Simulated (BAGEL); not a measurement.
# C3H2F4 (SMILES C=C(F)C(F)(F)F) at B3LYP/6-31G(d) (density fitting with cc-pvqz-jkfit, spherical functions)

What is the energy change on altering one bond length of C3H2F4 at B3LYP/6-31G* (density fitting with cc-pvqz-jkfit, spherical functions)? 

The results are computed with BAGEL 1.2.2.

## (1) Starting point

C3H2F4 has 9 atoms, charge 0, and is taken as a singlet. As SMILES, `C=C(F)C(F)(F)F`. The coordinates come from a PBE0-D4/def2-TZVP relaxation.

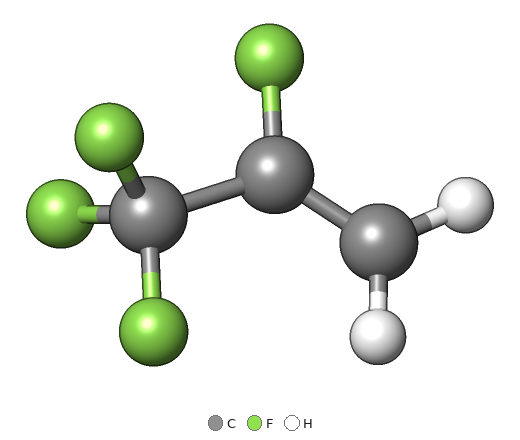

Viewed from a chosen angle; carbon grey, fluorine green, hydrogen white.

## (2) The energy at B3LYP/6-31G(d) (density fitting with cc-pvqz-jkfit, spherical functions)

Input file input.json:

```json
{ "bagel" : [

{
  "title" : "molecule",
  "basis" : "6-31gs.json",
  "df_basis" : "cc-pvqz-jkfit",
  "angstrom" : true,
  "geometry" : [
    { "atom" : "C", "xyz" : [    0.141300,   -0.942200,    1.073600 ] },
    { "atom" : "C", "xyz" : [   -0.034700,   -0.525700,   -0.161700 ] },
    { "atom" : "F", "xyz" : [   -0.225800,   -1.353100,   -1.186000 ] },
    { "atom" : "C", "xyz" : [   -0.050500,    0.909300,   -0.615200 ] },
    { "atom" : "F", "xyz" : [   -1.218900,    1.216800,   -1.184200 ] },
    { "atom" : "F", "xyz" : [    0.143300,    1.739700,    0.407600 ] },
    { "atom" : "F", "xyz" : [    0.905600,    1.134000,   -1.519800 ] },
    { "atom" : "H", "xyz" : [    0.136100,   -1.999400,    1.302000 ] },
    { "atom" : "H", "xyz" : [    0.292200,   -0.225700,    1.866800 ] }
  ]
},
{
  "title" : "ks",
  "xc_func" : "b3lyp"
},
{
  "title" : "print",
  "file" : "orbitals.molden",
  "orbitals" : true
}

]}
```

The basis set 6-31G* is read from a file made from the Basis Set Exchange's data (not shown).

Command:

```console
$ BAGEL_NUM_THREADS=1 BAGEL input.json > input.out
```

The log of the run:

```text
* using 1 threads per process

  ===============================================================
  ===============================================================

  *** Geometry ***

  { "atom" : "C", "xyz" : [      0.267018,     -1.780500,      2.028810 ] },
  { "atom" : "C", "xyz" : [     -0.065573,     -0.993429,     -0.305569 ] },
  { "atom" : "F", "xyz" : [     -0.426700,     -2.556988,     -2.241215 ] },
  { "atom" : "C", "xyz" : [     -0.095431,      1.718328,     -1.162560 ] },
  { "atom" : "F", "xyz" : [     -2.303387,      2.299419,     -2.237814 ] },
  { "atom" : "F", "xyz" : [      0.270798,      3.287557,      0.770252 ] },
  { "atom" : "F", "xyz" : [      1.711336,      2.142949,     -2.872006 ] },
  { "atom" : "H", "xyz" : [      0.257192,     -3.778318,      2.460423 ] },
  { "atom" : "H", "xyz" : [      0.552178,     -0.426511,      3.527741 ] },

  Number of auxiliary basis functions:      844

  Since a DF basis is specified, we compute 2- and 3-index integrals:
    o Being stored without compression. Storage requirement is 0.070 GB

  Number of basis functions:      102
  Number of electrons      :       56

    * METHOD: MOLECULE                             1.31

  *** Kohn-Sham DFT ***

    * Removing 18416 points whose weight is below 1.00e-10
    * Grid points: 115738

  === Nuclear Repulsion ===
   334.1960363096

       - DIIS with orbital gradients will be used.

  === KS iteration (b3lyp / 6-31gs.json) ===
      0       -463.07594688          0.11920748           1.31
      1       -268.76322739          0.23433212           0.96
      2       -370.14347677          0.17445187           0.97
      3       -379.58733433          0.20065075           0.94
      4       -494.60608762          0.11059736           0.97
      5       -511.71241535          0.06239032           0.93
      6       -514.14861228          0.03052200           1.08
      7       -514.29334983          0.02780180           0.95
      8       -514.51933316          0.02017073           0.96
      9       -514.83550364          0.00435415           1.28
     10       -514.83966364          0.00373891           1.28
     11       -514.84759096          0.00072965           1.27
     12       -514.84791251          0.00015102           1.24
     13       -514.84792629          0.00003581           1.34
     14       -514.84792694          0.00001611           1.20
     15       -514.84792711          0.00000337           1.24
     16       -514.84792711          0.00000095           1.08
     17       -514.84792711          0.00000033           0.96
     18       -514.84792711          0.00000009           1.05
     19       -514.84792711          0.00000004           1.09
     20       -514.84792711          0.00000001           1.11
    * SCF iteration converged.

    * Permanent dipole moment:
           (   -0.083423,     0.335433,    -0.616228) a.u.

    * METHOD: KS                                  24.76

    * METHOD: PRINT                                0.08

  ===============================================================
```

Run time: 27 s. Hardware: 1 thread of AMD EPYC 7R43 (Zen 3), shared host; peak memory 0.59 GiB.

## (3) The distorted shape

Input file input.json:

```json
{ "bagel": [

{
  "title": "molecule",
  "basis": "6-31gs.json",
  "df_basis": "cc-pvqz-jkfit",
  "angstrom": true,
  "geometry": [
    { "atom": "C", "xyz": [    0.146039,   -1.372654,    1.209635 ] },
    { "atom": "C", "xyz": [   -0.029961,   -0.956154,   -0.025665 ] },
    { "atom": "F", "xyz": [   -0.221061,   -1.783554,   -1.049965 ] },
    { "atom": "C", "xyz": [   -0.050500,    0.909300,   -0.615200 ] },
    { "atom": "F", "xyz": [   -1.218900,    1.216800,   -1.184200 ] },
    { "atom": "F", "xyz": [    0.143300,    1.739700,    0.407600 ] },
    { "atom": "F", "xyz": [    0.905600,    1.134000,   -1.519800 ] },
    { "atom": "H", "xyz": [    0.140839,   -2.429854,    1.438035 ] },
    { "atom": "H", "xyz": [    0.296939,   -0.656154,    2.002835 ] }
  ]
},
{
  "title": "ks",
  "xc_func": "b3lyp"
},
{
  "title": "print",
  "file": "orbitals.molden",
  "orbitals": true
}

]}
```

The basis set 6-31G* is read from a file made from the Basis Set Exchange's data (not shown).

Command:

```console
$ BAGEL_NUM_THREADS=1 BAGEL input.json > input.out
```

The log of the run:

```text
* using 1 threads per process

  ===============================================================
  ===============================================================

  *** Geometry ***

  { "atom" : "C", "xyz" : [      0.275974,     -2.593940,      2.285879 ] },
  { "atom" : "C", "xyz" : [     -0.056618,     -1.806869,     -0.048500 ] },
  { "atom" : "F", "xyz" : [     -0.417745,     -3.370429,     -1.984146 ] },
  { "atom" : "C", "xyz" : [     -0.095431,      1.718328,     -1.162560 ] },
  { "atom" : "F", "xyz" : [     -2.303387,      2.299419,     -2.237814 ] },
  { "atom" : "F", "xyz" : [      0.270798,      3.287557,      0.770252 ] },
  { "atom" : "F", "xyz" : [      1.711336,      2.142949,     -2.872006 ] },
  { "atom" : "H", "xyz" : [      0.266147,     -4.591759,      2.717492 ] },
  { "atom" : "H", "xyz" : [      0.561133,     -1.239951,      3.784810 ] },

  Number of auxiliary basis functions:      844

  Since a DF basis is specified, we compute 2- and 3-index integrals:
    o Being stored without compression. Storage requirement is 0.070 GB

  Number of basis functions:      102
  Number of electrons      :       56

    * METHOD: MOLECULE                             1.17

  *** Kohn-Sham DFT ***

    * Removing 17288 points whose weight is below 1.00e-10
    * Grid points: 116866

  === Nuclear Repulsion ===
   313.9584560333

       - DIIS with orbital gradients will be used.

  === KS iteration (b3lyp / 6-31gs.json) ===
      0       -461.88060419          0.11480126           1.03
      1       -256.09304348          0.21185847           0.85
      2       -338.16857138          0.15971019           0.92
      3       -329.42243702          0.21533106           0.90
      4       -508.95754790          0.08029324           0.85
      5       -506.59930901          0.08820417           0.88
      6       -514.27175310          0.02542767           0.86
      7       -514.63407895          0.01314172           0.85
      8       -514.75647961          0.00763740           0.87
      9       -514.78639658          0.00360903           0.84
     10       -514.79379215          0.00123997           0.86
     11       -514.79484393          0.00019372           0.85
     12       -514.79486431          0.00011259           0.89
     13       -514.79487176          0.00003990           0.86
     14       -514.79487255          0.00002088           0.89
     15       -514.79487276          0.00001309           0.94
     16       -514.79487287          0.00000231           0.97
     17       -514.79487288          0.00000121           1.06
     18       -514.79487288          0.00000071           0.98
     19       -514.79487288          0.00000029           1.15
     20       -514.79487288          0.00000017           1.49
     21       -514.79487288          0.00000006           1.21
     22       -514.79487288          0.00000005           1.02
     23       -514.79487288          0.00000002           1.24
     24       -514.79487288          0.00000001           0.89
    * SCF iteration converged.

    * Permanent dipole moment:
           (   -0.071882,     0.271175,    -0.526394) a.u.

    * METHOD: KS                                  25.37

    * METHOD: PRINT                                0.06

  ===============================================================
```

Run time: 27 s. Hardware: 1 thread of AMD EPYC 7R43 (Zen 3), shared host; peak memory 0.59 GiB.

## (4) Results

Level: B3LYP/6-31G* (density fitting with cc-pvqz-jkfit, spherical functions).

```
                                                         quantity          value
                                        first shape: total energy  -514.84793 Eh
                                       first shape: dipole moment         1.80 D
                                         first shape: HOMO energy       -7.86 eV
                                         first shape: LUMO energy       -0.35 eV
                                       first shape: HOMO–LUMO gap        7.50 eV
                                    distorted shape: total energy  -514.79487 Eh
                                   distorted shape: dipole moment         1.52 D
                                     distorted shape: HOMO energy       -7.66 eV
                                     distorted shape: LUMO energy        0.09 eV
                                   distorted shape: HOMO–LUMO gap        7.75 eV
energy change with the C2–C4 bond stretched from 1.505 to 1.956 Å       1.444 eV
```

With the C2–C4 bond stretched from 1.505 to 1.956 Å the energy rises by 1.44 eV (139 kJ/mol). The first shape isn't relaxed at this level, so the change isn't measured from a minimum.
